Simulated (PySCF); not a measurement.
Core-level calculation of C2H4N2OSSi

System: C2H4N2OSSi, SMILES [SiH3]Oc1cnsn1.
Method: delta-SCF UKS HF, pcX-2 on the ionised atom, pcseg-1 elsewhere, spin-free X2C (PySCF 2.14.0).

Figures and captions count atoms from 1; the log counts them from 0 in places.

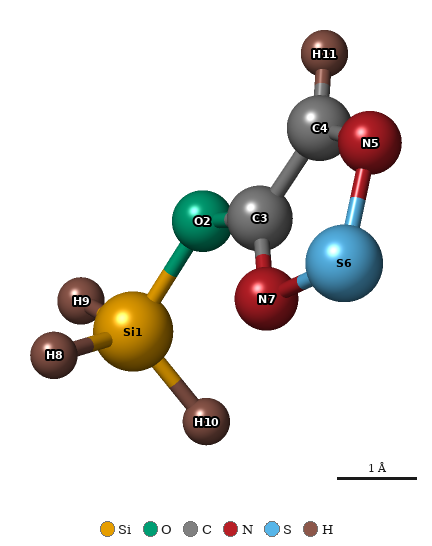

Figure 1. The structure (ball-and-stick view, seen at a tilt; atoms are numbered from 1 in the order of the input). Bond lengths as drawn: C–C 1.44 Å, C–H 1.09 Å, C–N 1.31 Å, C–O 1.33 Å, H–Si 1.49 Å, N–S 1.65 Å and O–Si 1.71 Å.

### The input
```
{"job": {"kind": "xps", "xc": "HF"}, "charge": 0, "multiplicity": 1}
Si    -1.198551    -0.586264    -0.793090
O     -0.150462     0.381055     0.147041
C      1.158683     0.162678     0.140579
C      2.095694     0.932025     0.913120
N      3.334023     0.543672     0.756381
S      3.338318    -0.718413    -0.303186
N      1.713411    -0.782806    -0.576956
H     -1.103161    -2.006564    -0.361998
H     -2.540182    -0.026336    -0.486548
H     -0.874839    -0.432539    -2.236686
H      1.834556     1.761534     1.573177
```

The first line tells a small driver script what to run in PySCF; the rest is the geometry in Å.

Run on 1 CPU thread, shared host.

Command:
```bash
OMP_NUM_THREADS=1 python <driver script> task.json out
```

### The program's output
```
ground state, core basis on atom 0 (Si), 168 functions
  cycle   1  E = -949.77412268  |g| = 6.78e-01
  cycle   2  E = -949.87628160  |g| = 3.62e-01
  cycle   3  E = -949.90448271  |g| = 8.52e-02
  cycle   4  E = -949.90709653  |g| = 2.50e-02
  cycle   5  E = -949.90735747  |g| = 8.54e-03
  cycle   6  E = -949.90740465  |g| = 4.96e-03
  cycle   7  E = -949.90741957  |g| = 1.58e-03
  cycle   8  E = -949.90742288  |g| = 7.11e-04
  cycle   9  E = -949.90742324  |g| = 2.79e-04
  E(ground) = -949.90742324 Eh
hole in Si 1s of atom 0
  cycle   1  E = -880.92271116  |g| = 4.31e+00
[... 158 cycles left out ...]
  cycle  12  E = -934.96696467  |g| = 1.60e-03
  cycle  13  E = -934.96698361  |g| = 1.45e-03
  cycle  14  E = -934.96700062  |g| = 1.39e-03
  cycle  15  E = -934.96702754  |g| = 1.36e-03
  cycle  16  E = -934.96705820  |g| = 1.32e-03
  cycle  17  E = -934.96713969  |g| = 1.19e-03
  cycle  18  E = -934.96719472  |g| = 8.43e-04
  cycle  19  E = -934.96722748  |g| = 1.15e-03
  cycle  20  E = -934.96721184  |g| = 1.01e-03
  cycle  21  E = -934.96723002  |g| = 3.07e-04
  E(ion) = -934.96723002 Eh   <S^2> = 0.8789   hole on atom = 1.000   binding energy = 405.023 eV
```

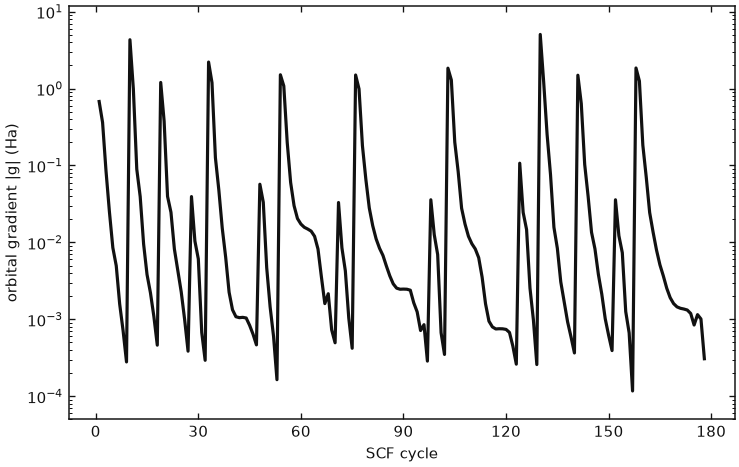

Figure 2. Convergence of the self-consistent field: orbital gradient |g| against the SCF cycle. All cycles printed in the log are drawn one after another.

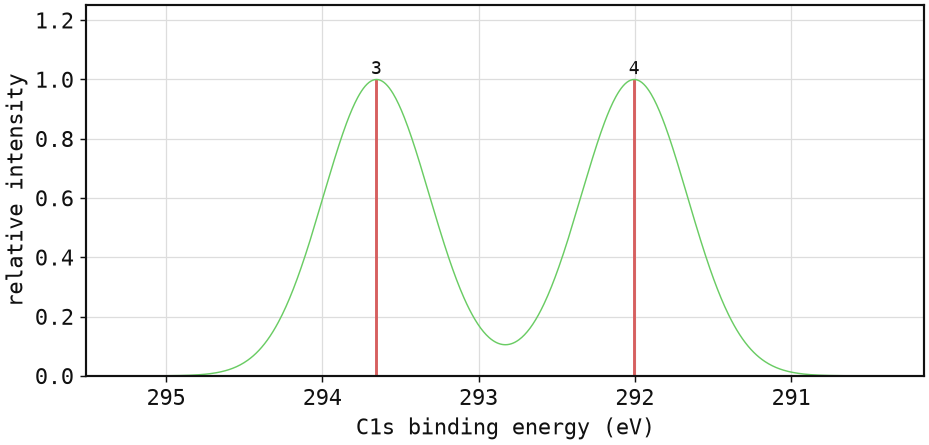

Figure 3. C1s binding energies by ΔSCF of the atoms computed, labelled by atom number, with a Gaussian envelope of 0.8 eV full width. They run from 292.00 eV (atom 4) to 293.65 eV (atom 3).

### Key numbers

```json
{"quantity": "outcome", "value": "converged"}
{"quantity": "wall time", "value": "67 s"}
{"quantity": "peak memory", "value": "0.66 GiB"}
```

### Remarks

The core-hole state is spin-contaminated.

Hardware used: one thread of Arm Neoverse V1. The machine was shared with other jobs.
